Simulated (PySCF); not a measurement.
Spin–spin coupling calculation, with input and output: H2

System: H2 (hydrogen).
Method: B3LYP/6-31G-J indirect spin-spin coupling, non-relativistic, gas phase (PySCF 2.14.0).

The geometry comes from this level: PBE0-D3(BJ)/def2-SVP.

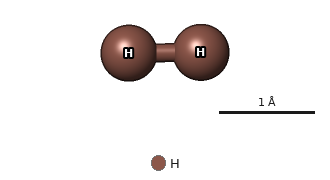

The structure as given in the input (ball-and-stick view, seen on its broad side).

### Input file
```
{"job": {"kind": "j", "xc": "B3LYP", "basis": "6-31G-J"}, "charge": 0, "multiplicity": 1}
H      0.389025    -0.028147     0.001506
H     -0.371535    -0.000663    -0.013626
```

The first line tells a small driver script what to run in PySCF; the rest is the geometry in Å.

Machine: 1 CPU thread, shared host.

Launched with:
```bash
OMP_NUM_THREADS=1 python <driver script> task.json out
```

### Output
```
coarse grid: 1240 points
cycle   1  E = -1.1748017727  dE = -2.259e-01  |g| = 2.607e-02  |ddm| = 5.365e-01
cycle   2  E = -1.1750229524  dE = -2.212e-04  |g| = 3.652e-03  |ddm| = 2.506e-02
cycle   3  E = -1.1750289067  dE = -5.954e-06  |g| = 1.371e-04  |ddm| = 3.985e-03
final grid: 10744 points
cycle   4  E = -1.1758030773  dE = -2.317e-06  |g| = 3.575e-04  |ddm| = 2.446e-03
cycle   5  E = -1.1758030988  dE = -2.143e-08  |g| = 3.241e-05  |ddm| = 2.021e-04
cycle   6  E = -1.1758030992  dE = -4.903e-10  |g| = 4.013e-06  |ddm| = 4.040e-05
converged SCF energy = -1.1758030992

Indirect spin-spin couplings (Hz)
  i      j    bonds     total        FC       PSO       DSO        SD
  0 H    1 H    1    349.105   348.944    -0.000    -0.613     0.774
```

### Key numbers

| quantity | value |
| --- | --- |
| outcome | converged |
| total energy | −1.175803 hartree |
| HOMO | −11.71 eV |
| LUMO | 2.57 eV |
| dipole moment | 0.00 D |
| peak memory | 0.23 GiB |

Timing: the B3LYP/6-31G-J indirect spin-spin coupling run behind this (2 atoms in its input) needed 0.07 s of wall time on one thread of Arm Neoverse V2. The machine was shared with other jobs.
